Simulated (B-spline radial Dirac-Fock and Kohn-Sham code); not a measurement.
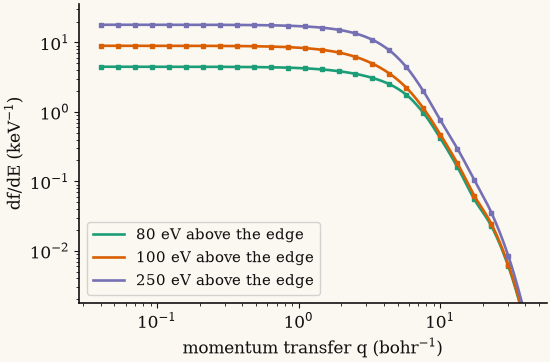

Fig. 1. The generalised oscillator strength of one subshell against momentum transfer, at the energies in the key. Species: neutral mendelevium, N7 (4f7/2) edge at 606.3 eV (a computed orbital energy). Method: first Born approximation, a Dirac–Hartree–Slater potential with a Latter tail, continuum alone (no white lines) (computed with a B-spline radial atomic code).

At 250 eV above the edge the optical limit (small q) is 18.0 keV⁻¹; the strength is flat at small q (the dipole region) and has dropped to half near q ≈ 3.9 bohr⁻¹. At 80 eV above the edge the optical limit is 4.47 keV⁻¹.
